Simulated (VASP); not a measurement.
# CoSi: structure and properties in VASP, part 10 of 12

Wanted: the relaxed cell of CoSi and its properties. The start is a computed cell from the Materials Project.

VASP 6.6.1; PBE with D3(BJ), DFT+U (Co d 3 eV), spin-polarised from a ferromagnetic start; plane waves and PAW (Co, Si).

Still holding for the runs below: A U on the itinerant d states of such a compound is hard to justify; it moves the bands at the Fermi level.

So far. Step 7 (Vibrations at Γ (PBE + D3(BJ) + U)): The three acoustic modes lie within 0.1 cm⁻¹ of zero, and all others are real. By the characters of their eigenvectors the optical modes sort into (cm⁻¹) Raman active: A 213, E 227, T 241, T 262, T 336, E 340, T 383, A 384, T 454; infrared active: T 241, T 262, T 336, T 383, T 454. Step 9 (Volume scan with PBE + D3(BJ) + U): The pressure here is 18.05 GPa.

## (10) Volume scan with PBE + D3(BJ) + U (run 2)

INCAR reads:

```
SYSTEM = CoSi
PREC = Accurate
ENCUT = 400
EDIFF = 1E-06
NELM = 100
ISMEAR = 0
SIGMA = 0.05
LREAL = .FALSE.
ALGO = Normal
GGA = PE
IVDW = 12
NBANDS = 43
ISPIN = 2
MAGMOM = 2 2 2 2 0 0 0 0
LDAU = .TRUE.
LDAUTYPE = 2
LDAUL = 2 -1
LDAUU = 3 0
LDAUJ = 0 0
LDAUPRINT = 1
LASPH = .TRUE.
LMAXMIX = 4
LORBIT = 11
LWAVE = .FALSE.
LCHARG = .FALSE.
KPAR = 4
ISIF = 2
```

POSCAR reads:

```
CoSi
1.0
    4.2767902059      0.0000000000      0.0000000000
    0.0000000000      4.2767902059      0.0000000000
    0.0000000000      0.0000000000      4.2767902059
Co Si
4 4
Direct
    0.8542424464      0.6457575536      0.3542424464
    0.6457575536      0.3542424464      0.8542424464
    0.3542424464      0.8542424464      0.6457575536
    0.1457575536      0.1457575536      0.1457575536
    0.1565623114      0.3434376886      0.6565623114
    0.3434376886      0.6565623114      0.1565623114
    0.6565623114      0.1565623114      0.3434376886
    0.8434376886      0.8434376886      0.8434376886
```

KPOINTS reads:

```
Automatic mesh
0
Gamma
6 6 6
0 0 0
```

The projector-augmented-wave data sets are Co and Si (PBE family, release 64).

Command:

```sh
$ mpirun -np 4 vasp_std
```

Log:

```text
[... set-up lines as in an earlier step ...]
 entering main loop
       N       E                     dE             d eps       ncg     rms          rms(c)
DAV:   1     0.338739185534E+03    0.33874E+03   -0.17909E+04  4128   0.118E+03
DAV:   2    -0.169384265563E+02   -0.35568E+03   -0.32919E+03  4140   0.291E+02
DAV:   3    -0.453842728012E+02   -0.28446E+02   -0.26846E+02  4616   0.982E+01
DAV:   4    -0.461796546614E+02   -0.79538E+00   -0.79073E+00  4901   0.162E+01
DAV:   5    -0.462044988243E+02   -0.24844E-01   -0.24833E-01  5126   0.257E+00    0.332E+01
DAV:   6    -0.500264131868E+02   -0.38219E+01   -0.41963E+01  4916   0.984E+01    0.217E+01
DAV:   7    -0.435575274153E+02    0.64689E+01   -0.23444E+01  4754   0.751E+01    0.925E+00
DAV:   8    -0.436850546512E+02   -0.12753E+00   -0.16160E+00  6073   0.880E+00    0.380E+00
DAV:   9    -0.436875760024E+02   -0.25214E-02   -0.19341E-01  5439   0.419E+00    0.121E+00
DAV:  10    -0.436909043737E+02   -0.33284E-02   -0.31829E-02  4932   0.140E+00    0.544E-01
DAV:  11    -0.436917252808E+02   -0.82091E-03   -0.40066E-03  5149   0.609E-01    0.220E-01
DAV:  12    -0.436919699329E+02   -0.24465E-03   -0.71711E-04  5067   0.238E-01    0.906E-02
DAV:  13    -0.436919840533E+02   -0.14120E-04   -0.88415E-05  4980   0.724E-02    0.421E-02
DAV:  14    -0.436919783852E+02    0.56680E-05   -0.86881E-06  4484   0.212E-02    0.179E-02
DAV:  15    -0.436919767472E+02    0.16380E-05   -0.34592E-06  3657   0.233E-02    0.486E-03
DAV:  16    -0.436919769765E+02   -0.22931E-06   -0.11169E-06  2369   0.854E-03
   1 F= -.48083384E+02 E0= -.48082714E+02  d E =-.133969E-02  mag=    -0.0001
```

It took 69 s on 4 MPI ranks of AMD EPYC 7R43, shared host; peak memory 0.81 GiB.

OUTCAR, selected parts (step 10):

```text
   ENCUT  =  400.0 eV  29.40 Ry    5.42 a.u.   6.97  6.97  6.97*2*pi/ulx,y,z

   NELECT =      52.0000    total number of electrons

atom =   1  type =  1  l = 2

 onsite density matrix

spin component  1

  0.7720  0.0152 -0.0105 -0.0152  0.0044
  0.0152  0.7720  0.0015 -0.0152 -0.0113
 -0.0105  0.0015  0.8053 -0.0090 -0.0000
 -0.0152 -0.0152 -0.0090  0.7720 -0.0069
  0.0044 -0.0113 -0.0000 -0.0069  0.8053

spin component  2

  0.7720  0.0152 -0.0105 -0.0152  0.0044
  0.0152  0.7720  0.0015 -0.0152 -0.0112
 -0.0105  0.0015  0.8053 -0.0090 -0.0000
 -0.0152 -0.0152 -0.0090  0.7720 -0.0069
  0.0044 -0.0112 -0.0000 -0.0069  0.8053

 occupancies and eigenvectors

  o =  0.7531  v =  0.5572  0.2052  0.2376  0.7624  0.0982  0.0000  0.0000  0.0000  0.0000  0.0000      0.0000  0.0000  0.0000  0.0000  0.0000  0.0000  0.0000  0.0000  0.0000  0.0000
  o =  0.7531  v =  0.5587 -0.7619  0.0982 -0.2032 -0.2376  0.0000  0.0000  0.0000  0.0000  0.0000      0.0000  0.0000  0.0000  0.0000  0.0000  0.0000  0.0000  0.0000  0.0000  0.0000
  o =  0.7531  v =  0.0000  0.0000  0.0000  0.0000  0.0000  0.6593  0.0458  0.2526  0.7051  0.0479      0.0000  0.0000  0.0000  0.0000  0.0000  0.0000  0.0000  0.0000  0.0000  0.0000
  o =  0.7531  v =  0.0000  0.0000  0.0000  0.0000  0.0000 -0.4335  0.7877 -0.0479  0.3542  0.2526      0.0000  0.0000  0.0000  0.0000  0.0000  0.0000  0.0000  0.0000  0.0000  0.0000
  o =  0.8024  v =  0.0000  0.0000  0.0000  0.0000  0.0000  0.5774  0.5774  0.0000 -0.5774 -0.0000      0.0000  0.0000  0.0000  0.0000  0.0000  0.0000  0.0000  0.0000  0.0000  0.0000
  o =  0.8024  v =  0.5774  0.5774  0.0000 -0.5774  0.0000  0.0000  0.0000  0.0000  0.0000  0.0000      0.0000  0.0000  0.0000  0.0000  0.0000  0.0000  0.0000  0.0000  0.0000  0.0000
  o =  0.8090  v =  0.0000  0.0000  0.0000  0.0000  0.0000 -0.2021  0.0518  0.9594 -0.1503 -0.1156      0.0000  0.0000  0.0000  0.0000  0.0000  0.0000  0.0000  0.0000  0.0000  0.0000
  o =  0.8090  v =  0.0000  0.0000  0.0000  0.0000  0.0000  0.0569 -0.2035  0.1156 -0.1466  0.9594      0.0000  0.0000  0.0000  0.0000  0.0000  0.0000  0.0000  0.0000  0.0000  0.0000
  o =  0.8090  v = -0.1728 -0.0168  0.9454 -0.1896  0.2005  0.0000  0.0000  0.0000  0.0000  0.0000      0.0000  0.0000  0.0000  0.0000  0.0000  0.0000  0.0000  0.0000  0.0000  0.0000
  o =  0.8090  v =  0.1192 -0.2093 -0.2005 -0.0901  0.9454  0.0000  0.0000  0.0000  0.0000  0.0000      0.0000  0.0000  0.0000  0.0000  0.0000  0.0000  0.0000  0.0000  0.0000  0.0000

atom =   2  type =  1  l = 2

 onsite density matrix

spin component  1

  0.7720 -0.0152 -0.0105  0.0152  0.0044
 -0.0152  0.7720 -0.0015 -0.0152  0.0113
 -0.0105 -0.0015  0.8053  0.0090 -0.0000
  0.0152 -0.0152  0.0090  0.7720  0.0069
  0.0044  0.0113 -0.0000  0.0069  0.8053

spin component  2

  0.7720 -0.0152 -0.0105  0.0152  0.0044
 -0.0152  0.7720 -0.0015 -0.0152  0.0112
 -0.0105 -0.0015  0.8053  0.0090 -0.0000
  0.0152 -0.0152  0.0090  0.7720  0.0069
  0.0044  0.0112 -0.0000  0.0069  0.8053

 occupancies and eigenvectors

  o =  0.7531  v =  0.7406  0.1344  0.2569 -0.6061 -0.0109  0.0000  0.0000  0.0000  0.0000  0.0000      0.0000  0.0000  0.0000  0.0000  0.0000  0.0000  0.0000  0.0000  0.0000  0.0000
  o =  0.7531  v = -0.2723 -0.7775  0.0109 -0.5052  0.2569  0.0000  0.0000  0.0000  0.0000  0.0000      0.0000  0.0000  0.0000  0.0000  0.0000  0.0000  0.0000  0.0000  0.0000  0.0000
  o =  0.7531  v =  0.0000  0.0000  0.0000  0.0000  0.0000  0.5091 -0.2676  0.2286 -0.7766  0.1176      0.0000  0.0000  0.0000  0.0000  0.0000  0.0000  0.0000  0.0000  0.0000  0.0000
  o =  0.7531  v =  0.0000  0.0000  0.0000  0.0000  0.0000  0.6029  0.7423  0.1176  0.1394 -0.2286      0.0000  0.0000  0.0000  0.0000  0.0000  0.0000  0.0000  0.0000  0.0000  0.0000
  o =  0.8024  v =  0.0000  0.0000  0.0000  0.0000  0.0000  0.5774 -0.5774 -0.0000  0.5774  0.0000      0.0000  0.0000  0.0000  0.0000  0.0000  0.0000  0.0000  0.0000  0.0000  0.0000
[...]
o =  0.7531  v = -0.0102  0.6884 -0.0958 -0.6782 -0.2386  0.0000  0.0000  0.0000  0.0000  0.0000      0.0000  0.0000  0.0000  0.0000  0.0000  0.0000  0.0000  0.0000  0.0000  0.0000
  o =  0.7531  v =  0.7890 -0.3857 -0.2386 -0.4033  0.0958  0.0000  0.0000  0.0000  0.0000  0.0000      0.0000  0.0000  0.0000  0.0000  0.0000  0.0000  0.0000  0.0000  0.0000  0.0000
  o =  0.7531  v =  0.0000  0.0000  0.0000  0.0000  0.0000  0.1174  0.6170 -0.1330 -0.7344 -0.2201      0.0000  0.0000  0.0000  0.0000  0.0000  0.0000  0.0000  0.0000  0.0000  0.0000
  o =  0.7531  v =  0.0000  0.0000  0.0000  0.0000  0.0000  0.7803 -0.4918 -0.2201 -0.2884  0.1330      0.0000  0.0000  0.0000  0.0000  0.0000  0.0000  0.0000  0.0000  0.0000  0.0000
  o =  0.8024  v =  0.0000  0.0000  0.0000  0.0000  0.0000 -0.5774 -0.5774 -0.0000 -0.5774  0.0000      0.0000  0.0000  0.0000  0.0000  0.0000  0.0000  0.0000  0.0000  0.0000  0.0000
  o =  0.8024  v =  0.5774  0.5774 -0.0000  0.5774  0.0000  0.0000  0.0000  0.0000  0.0000  0.0000      0.0000  0.0000  0.0000  0.0000  0.0000  0.0000  0.0000  0.0000  0.0000  0.0000
  o =  0.8090  v =  0.0000  0.0000  0.0000  0.0000  0.0000  0.0000  0.1818  0.3713 -0.1818  0.8922      0.0000  0.0000  0.0000  0.0000  0.0000  0.0000  0.0000  0.0000  0.0000  0.0000
  o =  0.8090  v =  0.0000  0.0000  0.0000  0.0000  0.0000  0.2100 -0.1050  0.8922 -0.1050 -0.3713      0.0000  0.0000  0.0000  0.0000  0.0000  0.0000  0.0000  0.0000  0.0000  0.0000
  o =  0.8090  v = -0.2099  0.1050 -0.8921  0.1050  0.3716  0.0000  0.0000  0.0000  0.0000  0.0000      0.0000  0.0000  0.0000  0.0000  0.0000  0.0000  0.0000  0.0000  0.0000  0.0000
  o =  0.8090  v =  0.0000  0.1818  0.3716 -0.1818  0.8921  0.0000  0.0000  0.0000  0.0000  0.0000      0.0000  0.0000  0.0000  0.0000  0.0000  0.0000  0.0000  0.0000  0.0000  0.0000

 E-fermi :  13.5184

 spin component 1
 k-point     1 :       0.0000    0.0000    0.0000
  band No.  band energies     occupation
    ...
     23      12.4425      1.00000
     24      12.4425      1.00000
     25      13.4754      0.88783
     26      13.4754      0.88783
     27      13.4754      0.88783
     28      16.5443      0.00000
     29      16.5443      0.00000
     30      16.5443      0.00000
     31      16.8911      0.00000
     32      16.8911      0.00000
    ...

 k-point     2 :       0.1667    0.0000    0.0000
  band No.  band energies     occupation
    ...
     22      12.3871      1.00000
     23      12.4649      1.00000
     24      12.6375      1.00000
     25      13.2083      1.00000
     26      13.3895      0.99987
     27      14.0285      0.00000
     28      15.8281      0.00000
     29      15.9086      0.00000
     30      16.1879      0.00000
     31      16.4337      0.00000
    ...

 Edisp (eV)   -4.39141

  Total       5.54307     5.54307     5.54307     0.00000     0.00000    -0.00000
  in kB     113.52913   113.52913   113.52913     0.00000     0.00000    -0.00000
  external pressure =      113.53 kB  Pullay stress =        0.00 kB

 POSITION                                       TOTAL-FORCE (eV/Angst)
 -----------------------------------------------------------------------------------
      3.65342      2.76177      1.51502        -0.057034      0.057034     -0.057034
      2.76177      1.51502      3.65342         0.057034     -0.057034     -0.057034
      1.51502      3.65342      2.76177        -0.057034     -0.057034      0.057034
      0.62337      0.62337      0.62337         0.057034      0.057034      0.057034
      0.66958      1.46881      2.80798        -0.031236      0.031236     -0.031236
      1.46881      2.80798      0.66958         0.031236     -0.031236     -0.031236
      2.80798      0.66958      1.46881        -0.031236     -0.031236      0.031236
      3.60721      3.60721      3.60721         0.031236      0.031236      0.031236
 -----------------------------------------------------------------------------------
    total drift:                                0.000000      0.000000      0.000000

  FREE ENERGIE OF THE ION-ELECTRON SYSTEM (eV)
  ---------------------------------------------------
  free  energy   TOTEN  =       -48.0833841274 eV

  energy  without entropy=      -48.0820444378  energy(sigma->0) =      -48.08271428

 magnetization (x)
# of ion       s       p       d       tot
------------------------------------------
    1        0.000   0.000  -0.000   0.000
    2        0.000   0.000  -0.000   0.000
    3        0.000   0.000  -0.000   0.000
    4        0.000   0.000  -0.000   0.000
    5       -0.000  -0.000   0.000  -0.000
    6       -0.000  -0.000   0.000  -0.000
    7       -0.000  -0.000   0.000  -0.000
    8       -0.000  -0.000   0.000  -0.000
--------------------------------------------------
tot          0.000   0.000  -0.000   0.000

[... 5 parts as in an earlier step ...]

[... 16 further parts left out ...]
```

Numbers from this step:

* free energy (TOTEN): -48.08 eV
* energy at zero smearing: -48.08 eV
* Fermi energy: 13.52 eV
* pressure: 11.35 GPa

Force by atom:

```csv
atom,x (eV/Å),y (eV/Å),z (eV/Å),size
Co1,-0.0570,0.0570,-0.0570,0.0988
Co2,0.0570,-0.0570,-0.0570,0.0988
Co3,-0.0570,-0.0570,0.0570,0.0988
Co4,0.0570,0.0570,0.0570,0.0988
Si5,-0.0312,0.0312,-0.0312,0.0541
Si6,0.0312,-0.0312,-0.0312,0.0541
Si7,-0.0312,-0.0312,0.0312,0.0541
Si8,0.0312,0.0312,0.0312,0.0541
```

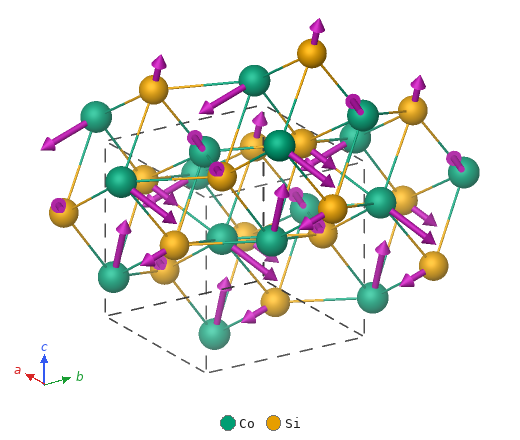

Force as arrows, the longest 0.0988 eV/Å. 2×2×1 cells are drawn.

The pressure falls from 18.05 to 11.35 GPa.

## (11) Volume scan with PBE + D3(BJ) + U (run 3)

INCAR is that of step 10.

Edit POSCAR of step 10 so:

```diff
@@ -2,5 +2,5 @@
 1.0
-    4.2767902059      0.0000000000      0.0000000000
-    0.0000000000      4.2767902059      0.0000000000
-    0.0000000000      0.0000000000      4.2767902059
+    4.3062862429      0.0000000000      0.0000000000
+    0.0000000000      4.3062862429      0.0000000000
+    0.0000000000      0.0000000000      4.3062862429
 Co Si
```

KPOINTS is that of step 10.

Command:

```sh
$ mpirun -np 4 vasp_std
```

Log:

```text
[... set-up lines as in an earlier step ...]
 entering main loop
       N       E                     dE             d eps       ncg     rms          rms(c)
DAV:   1     0.336017645715E+03    0.33602E+03   -0.17861E+04  4128   0.117E+03
DAV:   2    -0.177370188030E+02   -0.35375E+03   -0.32799E+03  4131   0.291E+02
DAV:   3    -0.456692929065E+02   -0.27932E+02   -0.26213E+02  4632   0.972E+01
DAV:   4    -0.464468102898E+02   -0.77752E+00   -0.77266E+00  4927   0.159E+01
[...]
DAV:  14    -0.438751291531E+02   -0.44498E-06   -0.29823E-05  5697   0.474E-02    0.212E-02
DAV:  15    -0.438751307186E+02   -0.15655E-05   -0.97116E-06  4285   0.319E-02    0.101E-02
DAV:  16    -0.438751309192E+02   -0.20056E-06   -0.14550E-06  2522   0.151E-02
   1 F= -.48174278E+02 E0= -.48173598E+02  d E =-.135926E-02  mag=     0.0000
```

Elapsed: 75 s, on 4 MPI ranks; peak memory 0.84 GiB; 4.6 min of CPU time.

Parts of OUTCAR (step 11):

```text
 Edisp (eV)   -4.29915

  Total       2.66249     2.66249     2.66249    -0.00000     0.00000    -0.00000
  in kB      53.41829    53.41829    53.41829    -0.00000     0.00000    -0.00000
  external pressure =       53.42 kB  Pullay stress =        0.00 kB

 POSITION                                       TOTAL-FORCE (eV/Angst)
 -----------------------------------------------------------------------------------
      3.67861      2.78082      1.52547        -0.029053      0.029053     -0.029053
      2.78082      1.52547      3.67861         0.029053     -0.029053     -0.029053
      1.52547      3.67861      2.78082        -0.029053     -0.029053      0.029053
      0.62767      0.62767      0.62767         0.029053      0.029053      0.029053
      0.67420      1.47894      2.82735        -0.016319      0.016319     -0.016319
      1.47894      2.82735      0.67420         0.016319     -0.016319     -0.016319
      2.82735      0.67420      1.47894        -0.016319     -0.016319      0.016319
      3.63208      3.63208      3.63208         0.016319      0.016319      0.016319
 -----------------------------------------------------------------------------------
    total drift:                               -0.000000      0.000000      0.000000

  FREE ENERGIE OF THE ION-ELECTRON SYSTEM (eV)
  ---------------------------------------------------
  free  energy   TOTEN  =       -48.1742779057 eV

  energy  without entropy=      -48.1729186459  energy(sigma->0) =      -48.17359828

 magnetization (x)
# of ion       s       p       d       tot
------------------------------------------
    1        0.000   0.000   0.000   0.000
    2        0.000   0.000   0.000   0.000
    3        0.000   0.000   0.000   0.000
    4        0.000   0.000   0.000   0.000
    5       -0.000  -0.000   0.000  -0.000
    6       -0.000  -0.000   0.000  -0.000
    7       -0.000  -0.000   0.000  -0.000
    8       -0.000  -0.000   0.000  -0.000
--------------------------------------------------
tot          0.000  -0.000   0.000   0.000

[... 1 part as in an earlier step ...]

[... 2 further parts left out ...]
[key lines of the parts left out:]
E-fermi :  13.1805
```

The pressure falls from 11.35 to 5.34 GPa.

The run ends at a pressure of 5.34 GPa, with forces up to 0.050 eV/Å.

## (12) Volume scan with PBE + D3(BJ) + U (run 4)

INCAR is that of step 11.

Edit POSCAR of step 11 so:

```diff
@@ -2,5 +2,5 @@
 1.0
-    4.3062862429      0.0000000000      0.0000000000
-    0.0000000000      4.3062862429      0.0000000000
-    0.0000000000      0.0000000000      4.3062862429
+    4.3353836542      0.0000000000      0.0000000000
+    0.0000000000      4.3353836542      0.0000000000
+    0.0000000000      0.0000000000      4.3353836542
 Co Si
```

KPOINTS is that of step 11.

Command:

```sh
$ mpirun -np 4 vasp_std
```

Log:

```text
[... set-up lines as in an earlier step ...]
 entering main loop
       N       E                     dE             d eps       ncg     rms          rms(c)
[... 16 cycles as in an earlier step ...]
   1 F= -.48207271E+02 E0= -.48206580E+02  d E =-.138183E-02  mag=     0.0007
```

The job ended after 70 s (4 MPI ranks; peak memory 0.83 GiB; 4.3 min of CPU time).

OUTCAR, selected parts (step 12):

```text
 Edisp (eV)   -4.21053

[... 7 parts as in an earlier step ...]

[... 1 further part left out ...]
[key lines of the parts left out:]
E-fermi :  12.8554
```

The pressure falls from 5.34 to -0.03 GPa.

The run ends at a pressure of -0.03 GPa, with forces up to 0.0048 eV/Å.

## (13) Volume scan with PBE + D3(BJ) + U (run 5)

INCAR is that of step 12.

Edit POSCAR of step 12 so:

```diff
@@ -2,5 +2,5 @@
 1.0
-    4.3353836542      0.0000000000      0.0000000000
-    0.0000000000      4.3353836542      0.0000000000
-    0.0000000000      0.0000000000      4.3353836542
+    4.3640956410      0.0000000000      0.0000000000
+    0.0000000000      4.3640956410      0.0000000000
+    0.0000000000      0.0000000000      4.3640956410
 Co Si
```

KPOINTS is that of step 12.

Command:

```sh
$ mpirun -np 4 vasp_std
```

Log:

```text
[... set-up lines as in an earlier step ...]
 entering main loop
       N       E                     dE             d eps       ncg     rms          rms(c)
DAV:   1     0.331010572627E+03    0.33101E+03   -0.17980E+04  4128   0.116E+03
DAV:   2    -0.187686822441E+02   -0.34978E+03   -0.32468E+03  4137   0.288E+02
DAV:   3    -0.460374603139E+02   -0.27269E+02   -0.25619E+02  4628   0.960E+01
DAV:   4    -0.468012922787E+02   -0.76383E+00   -0.75897E+00  4983   0.155E+01
[...]
DAV:  17    -0.440631039674E+02    0.23776E-05   -0.37757E-06  3626   0.331E-02    0.185E-02
DAV:  18    -0.440631087802E+02   -0.48128E-05   -0.26869E-06  3022   0.281E-02    0.819E-03
DAV:  19    -0.440631096457E+02   -0.86551E-06   -0.13777E-06  2444   0.136E-02
   1 F= -.48188461E+02 E0= -.48187758E+02  d E =-.140546E-02  mag=    -0.0000
```

The job ended after 84 s (4 MPI ranks; peak memory 0.82 GiB; 5.2 min of CPU time).

Parts of OUTCAR (step 13):

```text
 Edisp (eV)   -4.12535

  Total      -2.51717    -2.51717    -2.51717    -0.00000     0.00000    -0.00000
  in kB     -48.52209   -48.52209   -48.52209    -0.00000     0.00000    -0.00000
  external pressure =      -48.52 kB  Pullay stress =        0.00 kB

 POSITION                                       TOTAL-FORCE (eV/Angst)
 -----------------------------------------------------------------------------------
      3.72800      2.81815      1.54595         0.021268     -0.021268      0.021268
      2.81815      1.54595      3.72800        -0.021268      0.021268      0.021268
      1.54595      3.72800      2.81815         0.021268      0.021268     -0.021268
      0.63610      0.63610      0.63610        -0.021268     -0.021268     -0.021268
      0.68325      1.49879      2.86530         0.010389     -0.010389      0.010389
      1.49879      2.86530      0.68325        -0.010389      0.010389      0.010389
      2.86530      0.68325      1.49879         0.010389      0.010389     -0.010389
      3.68084      3.68084      3.68084        -0.010389     -0.010389     -0.010389
 -----------------------------------------------------------------------------------
    total drift:                                0.000001      0.000001      0.000000

  FREE ENERGIE OF THE ION-ELECTRON SYSTEM (eV)
  ---------------------------------------------------
  free  energy   TOTEN  =       -48.1884611220 eV

  energy  without entropy=      -48.1870556604  energy(sigma->0) =      -48.18775839

[... 2 parts as in an earlier step ...]

[... 2 further parts left out ...]
[key lines of the parts left out:]
E-fermi :  12.5419
```

The pressure falls from -0.03 to -4.85 GPa.

The run ends at a pressure of -4.85 GPa, with forces up to 0.037 eV/Å.

(Part 10 of 12 ends here.)

[Lines on the potential files, build, host, timing and source positions are cut from VASP's logs without a mark.]

[Logs are printed without paths, hosts, clocks, repeated set-up lines and the standing remarks that a program may print on its own settings, such as how far it seeks lower states.]

[Hosts, paths, dates, database ids (printed as entryN), source tags and the programs' standing remarks are cut or masked in the printed files.]

[A measured line is paired with the nearest computed mode of its activity, which favours agreement.]

[In band tables of VASP the shares of atoms and orbitals are scaled to a sum of 1 inside the atoms' spheres.]
